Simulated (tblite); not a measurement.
# CH4N2Si: dissociation calculation

System: CH4N2Si.
Method: IPEA1-xTB, R-SCC (tblite 0.8.0).

The geometry comes from this level: GFN2-xTB.

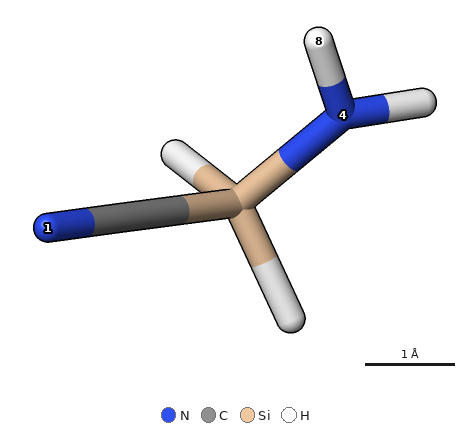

*The input geometry (stick view, seen at a tilt; atoms are numbered from 1 in the order of the input).*

## Results in brief

```csv
quantity,value
outcome,converged
total energy,−14.170121 hartree
basis functions,32
largest force,1.774 eV/Å
HOMO,−12.32 eV
LUMO,−6.81 eV
dipole moment,5.19 D
hardware,"1 thread of Intel Xeon @ 2.50GHz (Skylake/Cascade Lake), 189 GiB of memory available, shared host"
wall time,0.83 s
peak memory,0.068 GiB
```

## Input (job.py)
```python
import json
import numpy as np
from tblite.interface import Calculator

symbols = ["N", "C", "Si", "N", "H", "H", "H", "H"]
numbers = np.array([7, 6, 14, 7, 1, 1, 1, 1])
positions = np.array([
    [1.673880, -0.894910, 2.038860],
    [1.098810, -0.333010, 1.223480],
    [0.185790, 0.604160, -0.110620],
    [-1.059980, -0.481240, -0.575490],
    [1.198110, 0.950600, -1.119790],
    [-0.450780, 1.781530, 0.472920],
    [-1.794110, -0.173190, -1.191120],
    [-0.851720, -1.453950, -0.738240],
]) / 0.529177210903  # angstrom to bohr

def run(atoms, charge, uhf):
    calc = Calculator("IPEA1-xTB", numbers[atoms], positions[atoms], charge=charge, uhf=uhf)
    calc.set("verbosity", 0)
    return calc.singlepoint()

sp = run(list(range(len(numbers))), 0, 0)
a, b = [0, 1, 2, 3, 5, 6, 7], [4]  # atoms on either side of the bond
channels = [[0, 1, 0, 1], [1, 0, -1, 0]]  # charge and unpaired electrons of a, then of b
print(f"whole molecule: E = {sp.get('energy'):.8f} Eh")
print("fragment a:", " ".join(symbols[i] for i in a), "  fragment b:", " ".join(symbols[i] for i in b))
de = []
for qa, na, qb, nb in channels:
    ea, eb = run(a, qa, na).get("energy"), run(b, qb, nb).get("energy")
    de.append(float(ea + eb - sp.get("energy")))
    print(f"a({qa:+d}, {na}) + b({qb:+d}, {nb}): E(a) = {ea:.6f}, E(b) = {eb:.6f} Eh, snapping energy {de[-1] * 2625.4996:.3f} kJ/mol")
out = {k: np.asarray(sp.get(k)).tolist() for k in ("energy", "gradient", "charges", "dipole", "orbital-energies", "orbital-occupations")}
out.update(symbols=symbols, positions=(positions * 0.529177210903).tolist(), snap=de)
json.dump(out, open("results.json", "w"))
```

Launch command:
```bash
python job.py
```

## Log
```
whole molecule: E = -14.17012086 Eh
fragment a: N C Si N H H H   fragment b: H
a(+0, 1) + b(+0, 1): E(a) = -13.512110, E(b) = -0.386674 Eh, snapping energy 712.395 kJ/mol
a(+1, 0) + b(-1, 0): E(a) = -13.084943, E(b) = -0.620929 Eh, snapping energy 1218.885 kJ/mol
```

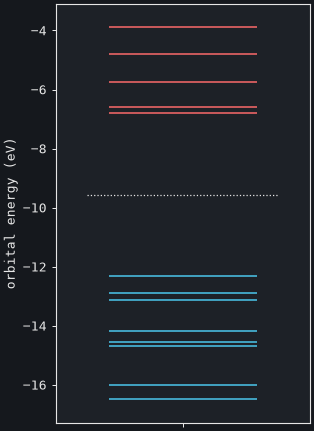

*Orbital energies near the frontier; the dotted line parts filled from empty levels, and levels within 0.02 eV of each other stand side by side.*

Highest filled −12.32 eV, lowest empty −6.81 eV, 5.51 eV apart.

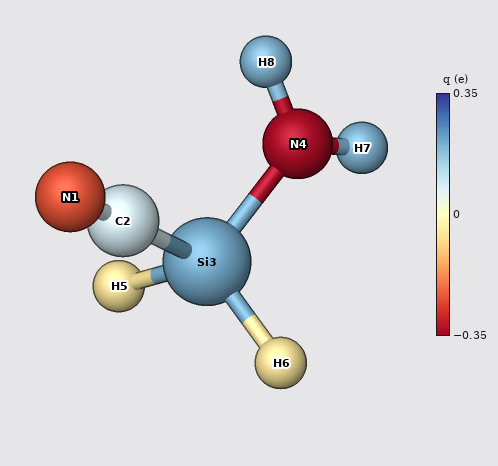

*Mulliken charges, as the colour of each atom (ball-and-stick view, seen at a tilt; atoms are numbered from 1 in the order of the input).*

By element: N −0.33 to −0.24, C +0.08, Si +0.20 and H −0.05 to +0.19 e.
